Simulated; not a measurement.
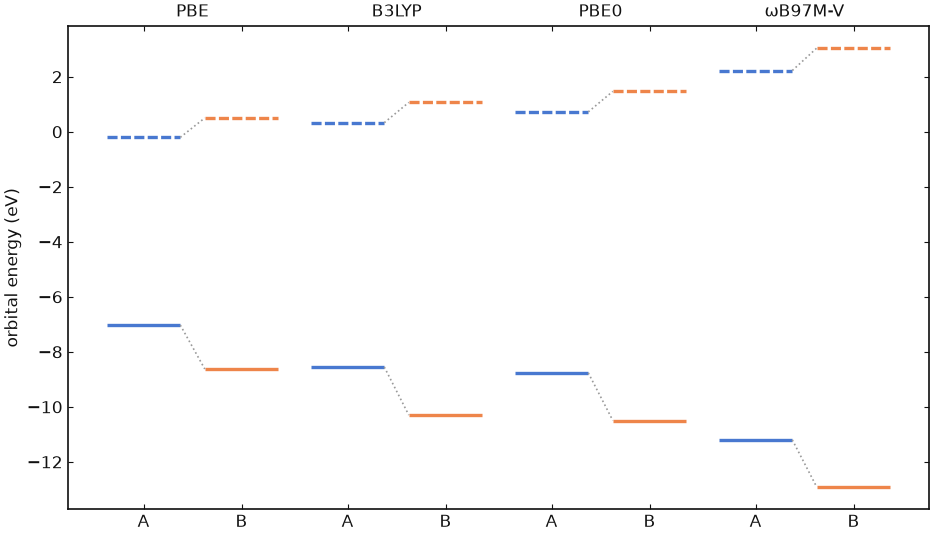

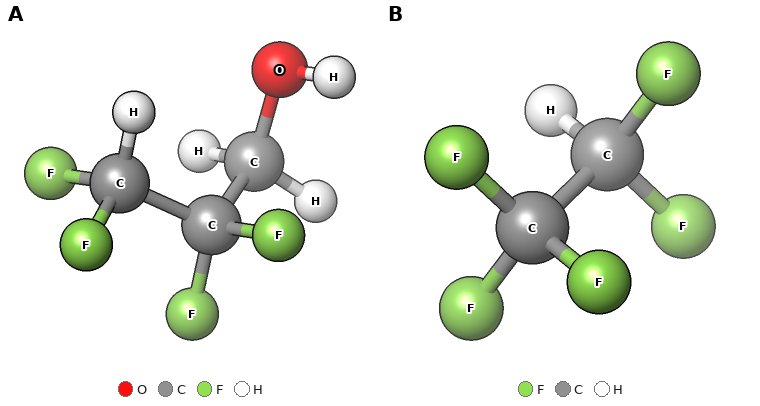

One change: A, C₃H₄F₄O (SMILES OCC(F)(F)C(F)F), becomes B, C₂HF₅ (SMILES FC(F)C(F)(F)F). CH₃O (bound through C) on C is replaced by F. HOMO (solid) and LUMO (dashed) computed in def2-TZVPP at PBE0-D4/def2-TZVP geometries, both minima by their frequencies, gas phase. Empty levels above zero depend strongly on the basis.

What does the change do to HOMO and LUMO?

PBE: the HOMO falls by 1.60 eV, the LUMO rises by 0.71 eV, and the separation goes from 6.82 to 9.13 eV. B3LYP: the HOMO falls by 1.75 eV, the LUMO rises by 0.74 eV, and the separation goes from 8.88 to 11.37 eV. PBE0: the HOMO falls by 1.73 eV, the LUMO rises by 0.75 eV, and the separation goes from 9.49 to 11.96 eV. ωB97M-V: the HOMO falls by 1.72 eV, the LUMO rises by 0.82 eV, and the separation goes from 13.43 to 15.96 eV.

Do the functionals agree on the effect?

They agree on the direction for both levels; the HOMO shift lies between −1.75 and −1.60 eV and the LUMO shift between 0.71 and 0.82 eV, while the separations themselves differ by up to 6.8 eV between functionals.

Caveats: one conformer of each flexible molecule.
